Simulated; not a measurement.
# LaCuS2: single-point calculation

LaCuS2 (4 atoms in the cell), computed with DFT, LDA, plane waves, PAW, no spin polarisation.

The structure was built on a prototype by a generator; it need not be a known phase. The geometry comes from this level: r2SCAN. It belongs to a series of runs on one base structure; here: drawn settings. Figures and captions count atoms from 1; the log counts them from 0 in places.

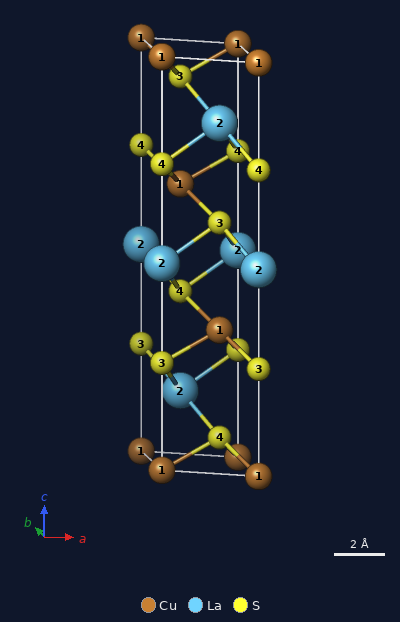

Figure 1. The structure (ball-and-stick view of the cell 3 times as large as that of the calculation, set on its symmetry axes, seen slightly off an axis; atoms are numbered from 1 in the order of the input). An atom can appear more than once, as a periodic image.

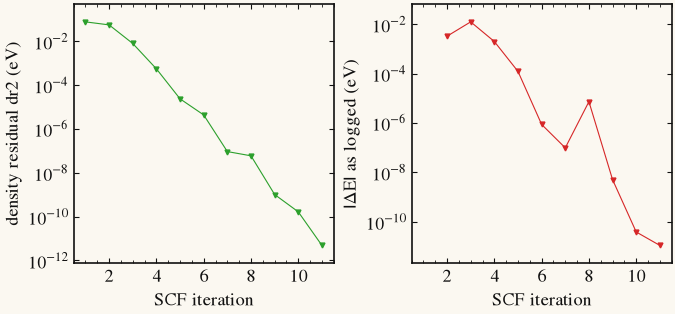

Figure 2. Convergence of the self-consistent field: density residual dr2 and size of the energy change against the SCF iteration. The residual falls at every step.

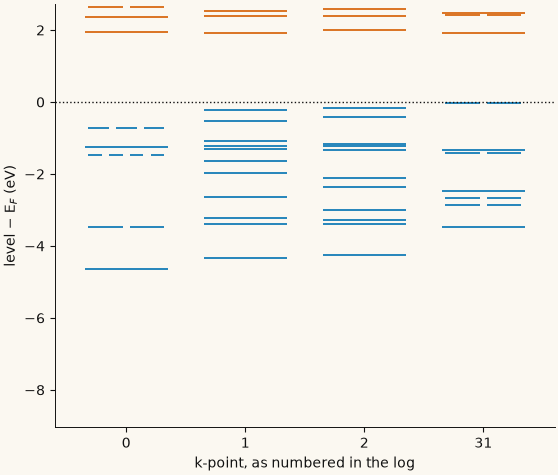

Figure 3. Kohn–Sham levels near the Fermi level (dotted) at the few k-points that the log prints; levels within 0.02 eV of each other stand side by side. Among these points the highest filled and lowest empty levels are 1.96 eV apart; the gap on the full mesh, 1.47 eV, has an edge at a point that isn't printed.

The input that produced these results follows, with the program's output.

Input
```yaml
crystal:
  lattice:
    - [2.0659896073, 1.1927996559, 5.7030646401]
    - [-2.0659896073, 1.1927996559, 5.7030646401]
    - [0.0, -2.3855993118, 5.7030646401]
  atoms:
    - { symbol: Cu, position: [1.0, 0.0, 0.0] }
    - { symbol: La, position: [0.5, 0.5, 0.5] }
    - { symbol: S, position: [0.2596595099, 0.2596595099, 0.2596595099] }
    - { symbol: S, position: [0.7403404901, 0.7403404901, 0.7403404901] }
kpoints:
  mp_grid: { grid: [6, 6, 6] }
hamiltonian:
  xc: lda
scf:
  occupations: { method: fixed }
output:
  optics:
    e_range: [0.5, 15]
    de: 0.1
    sigma: 0.03
    scissors: 0.6
    scheme: gaussian
    bands: auto
    kdotp_interpolation: "off"
```

Run as:
```bash
dft run input.yaml --threads 4 --pin off --max-ram 3686MiB --backend cpu --events-out ev --progress --plain --runs-dir out
```

Log
```
basis.fft_grid_basis auto: the FFT boxes are laid along the combinations [[1, 0, -1], [0, 1, -1], [0, 0, 1]] of the cell's own vectors, 4.132, 4.132 and 6.182 Å long. The dense box has 30×30×45 points. Along the cell's own vectors, as sized, it would have 45×45×45, 2.25 times as many. Of the 12 symmetry operations that the crystal satisfies within crystal.symmetry.tolerance (time reversal apart; of a slab, those that keep its plane) the dense box along the cell's own vectors carries 12, and the one as laid loses 8 of those. basis.fft_grid_basis: typed keeps the cell's own vectors: state it where this run's energies or levels are differenced outside the engine with another run's, or held beside a run that keeps those vectors.
Engine: dft, aarch64-unknown-linux-gnu
Pseudopotentials: kind: paw
Pseudopotential: Cu, paw, valence charge 19, recommended cutoff 420 eV (normal), Cu.paw
Pseudopotential: La, paw, valence charge 11, recommended cutoff 420 eV (normal), La.paw
Pseudopotential: S, paw, valence charge 6, recommended cutoff 420 eV (normal), S.paw
Functional definition: SPW92
  exchange = slater_x
  correlation = pw_c
Crystal: 4 atoms, lattice volume = 84.325 Å³
Basis set: ecut = 420 eV, 1633 PW (Γ), FFT grids on a1−a3, a2−a3, a3
Bands: 26, of which v1, the nominal top of the filled ones, is band 21 counted from 1 (20 counted from 0)
Symmetry: 12 space group operations
Space group: R-3m (ITA 166), of the structure as read, at distance tolerance 4.4e-5 Å
k-points: 32 of 216
Non-local potential: Cu, projectors of the file, l = 0: 3, l = 1: 2, l = 2: 3, l = 3: 1
Non-local potential: La, projectors of the file, l = 0: 3, l = 1: 2, l = 2: 2, l = 3: 3
Non-local potential: S, projectors of the file, l = 0: 2, l = 1: 2, l = 2: 2
PAW form: soft (Blöchl's): semilocal exchange-correlation on the pseudo side does not see the compensation charge
PAW frozen core: Cu, regenerated for the run's functional, and the local potential with it (the file was generated under x = pbe(κ = 0.804, μ = 0.2195149727645171), c = pbe(β = 0.06672455060314922))
PAW frozen core: La, regenerated for the run's functional, and the local potential with it (the file was generated under x = pbe(κ = 0.804, μ = 0.2195149727645171), c = pbe(β = 0.06672455060314922))
PAW frozen core: S, regenerated for the run's functional, and the local potential with it (the file was generated under x = pbe(κ = 0.804, μ = 0.2195149727645171), c = pbe(β = 0.06672455060314922))
PAW one-centre angular grid: Cu, 590 points (default); XC on 64 Gauss nodes
PAW one-centre angular grid: La, 590 points (default); XC on 64 Gauss nodes
PAW one-centre angular grid: S, 110 points (default); XC on 64 Gauss nodes
Initial density: superposition of atomic densities (neutral atoms: chi_scale 0, normalization atom), corrected by the library's trained network
Initial wavefunctions: pseudopotential atomic-orbital guess
Functional: x = slater, c = lda
SCF iter   1: F=—  HF=-14375.762204 eV  |F-HF|=—  |Δ(HF+E_count)|=         —  Δρ=1.25e-2  dr2=7.72e-2  ethr=1.77e-3  ⟨swp⟩=4.9  Hψ=2933  notcnv=0  defer=64
preconditioner: auto → Resta (q_TF=auto, 2.429 Å⁻¹)  ε∞=8.8  [insulator: Δε(μ)=1.413 eV  Ē_g=8.192 eV  n_scr=22 (ndim 8)  ℏωp=22.9 eV  f_vac=0.000  ε∞_Penn≈8.8]
SCF iter   2: F=—  HF=-14375.758927 eV  |F-HF|=—  |Δ(HF+E_count)|=   3.28e-3  Δρ=8.66e-3  dr2=5.62e-2  ethr=1.84e-4  ⟨swp⟩=2.9  Hψ=1905  notcnv=0  defer=87
SCF iter   3: F=—  HF=-14375.746469 eV  |F-HF|=—  |Δ(HF+E_count)|=   1.25e-2  Δρ=4.07e-3  dr2=7.96e-3  ethr=1.34e-4  ⟨swp⟩=2.1  Hψ=1149  notcnv=0  defer=90
SCF iter   4: F=—  HF=-14375.744470 eV  |F-HF|=—  |Δ(HF+E_count)|=   2.00e-3  Δρ=9.80e-4  dr2=5.54e-4  ethr=1.89e-5  ⟨swp⟩=2.2  Hψ=1365  notcnv=0  defer=93
SCF iter   5: F=—  HF=-14375.744346 eV  |F-HF|=—  |Δ(HF+E_count)|=   1.23e-4  Δρ=1.73e-4  dr2=2.37e-5  ethr=1.32e-6  ⟨swp⟩=2.1  Hψ=1195  notcnv=0  defer=92
SCF iter   6: F=—  HF=-14375.744346 eV  |F-HF|=—  |Δ(HF+E_count)|=   8.72e-7  Δρ=8.46e-5  dr2=4.37e-6  ethr=5.65e-8  ⟨swp⟩=2.1  Hψ=1096  notcnv=0  defer=37
SCF iter   7: F=—  HF=-14375.744346 eV  |F-HF|=—  |Δ(HF+E_count)|=   9.80e-8  Δρ=8.27e-6  dr2=9.30e-8  ethr=1.04e-8  ⟨swp⟩=2.0  Hψ=1196  notcnv=0  defer=33
SCF iter   8: F=—  HF=-14375.744338 eV  |F-HF|=—  |Δ(HF+E_count)|=   7.31e-6  Δρ=8.38e-6  dr2=5.96e-8  ethr=2.21e-10  ⟨swp⟩=2.0  Hψ=1415  notcnv=0  defer=33
SCF iter   9: F=—  HF=-14375.744338 eV  |F-HF|=—  |Δ(HF+E_count)|=   5.05e-9  Δρ=1.15e-6  dr2=1.02e-9  ethr=1.42e-10  ⟨swp⟩=2.0  Hψ=1134  notcnv=0  defer=33
SCF iter  10: F=—  HF=-14375.744338 eV  |F-HF|=—  |Δ(HF+E_count)|=  3.82e-11  Δρ=4.89e-7  dr2=1.65e-10  ethr=2.42e-12  ⟨swp⟩=2.4  Hψ=1180  notcnv=0  defer=33
SCF iter  11: F=-14375.744338 eV  HF=-14375.744338 eV  |F-HF|=3.64e-12  |Δ(HF+E_count)|=  1.09e-11  Δρ=7.64e-8  dr2=4.85e-12  ethr=1.00e-12  ⟨swp⟩=8.6  Hψ=3424  notcnv=0
SCF 1 converged in 11 iterations: F = -14375.744338 eV  dr2 = 4.85e-12
  greatest PAW one-centre occupation: 1.000 electrons in one spin orbital (limit 2), on the Cu atom at site 0 (counted from 0), in its partial waves of l = 0
NSCF: frozen V_eff on 32 k-points
NSCF: frozen V_eff on 1 k-points
NSCF: frozen V_eff on 1 k-points
NSCF: frozen V_eff on 1 k-points
SCF converged after 11 iterations
Free energy (F): -14375.744338 eV
Harris-Foulkes:  -14375.744338 eV  (|F-HF|=3.64e-12)
Internal energy: -14375.744338 eV  (E = F + TS)
E sigma→0 (E₀):  -14375.744338 eV
Fermi energy:    9.421303 eV
--- Per-component energies (eV) ---
  E_band       = -483.447942
  E_kinetic    = 706.115873
  E_local      = -6340.764201  (includes V_loc(G=0)·N_el)
  E_nonlocal   = 568.302160
  E_hartree    = 2786.682630
  E_xc         = -417.728469
  E_vxc        = -435.499954  (∫ρ·V_xc dr)
  E_paw        = -7988.660028  (= ΣΔE_a)
  E_vpaw       = -554.967127  (= ΣTr[D̂ρ^β])
  E_aug_tail   = 0.000216  (compensation charges beyond the density's cutoff)
  E_ewald      = -3690.771290
  E_core_change = 1.078771  (= ΣΔE_core)
  E_smearing   = -0.000000  (= −TS)
  E_closure    = 0.000000  (closes the sum)
  Σ components = -14375.744338   (vs F -14375.744338, Δ=0.00e0)
--- Band table (eV; the first three rows and the last of 32) ---
  k-point 0: bands = ["-100.8021", "-58.6896", "-58.6342", "-58.6342", "-22.5076", "-6.6678", "-6.0265", "-6.0265", "-3.2502", "-1.4127", "4.7843", "5.9481", "5.9481", "7.9471", "7.9471", "7.9545", "7.9545", "8.1731", "8.6937", "8.6937", "8.7074", "11.3756", "11.7726", "12.0701", "12.0701", "12.1944"]
  k-point 1: bands = ["-100.8021", "-58.6896", "-58.6343", "-58.6342", "-22.4944", "-6.5915", "-6.2990", "-6.0646", "-2.9207", "-1.6322", "5.0753", "6.0326", "6.1895", "6.7939", "7.4415", "7.7877", "8.1284", "8.2059", "8.3497", "8.8850", "9.2094", "11.3448", "11.8191", "11.9634", "12.2577", "12.2792"]
  k-point 2: bands = ["-100.8021", "-58.6896", "-58.6343", "-58.6342", "-22.4677", "-6.7488", "-6.4053", "-6.1391", "-2.5917", "-1.7644", "5.1797", "6.0251", "6.1448", "6.4201", "7.0668", "7.3178", "8.0829", "8.1886", "8.2571", "9.0024", "9.2451", "11.4192", "11.8084", "12.0187", "12.2230", "12.2924"]
  k-point 31: bands = ["-100.8021", "-58.6896", "-58.6342", "-58.6342", "-22.5072", "-6.7767", "-6.0280", "-6.0280", "-2.3989", "-2.2361", "5.9373", "6.5723", "6.5723", "6.7531", "6.7531", "6.9544", "8.0083", "8.0083", "8.0939", "9.3798", "9.3798", "11.3417", "11.8512", "11.8512", "11.8859", "12.2415"]
```

Summary

| quantity | value |
| --- | --- |
| outcome | converged |
| space group (tolerance 0.01 Å) | R-3m (166) |
| electrons treated | 42 |
| free energy | −14375.7443 eV |
| Fermi energy | 9.421 eV |
| gap on the k-point mesh | 1.47 eV |
| hardware | 4 threads of Arm Neoverse V1, 24 GiB of memory available, shared host |
| wall time | 15 s (CPU time 56 s) |
| peak memory | 0.58 GiB |

Remarks

Settings chosen away from the usual ones: drawn settings.
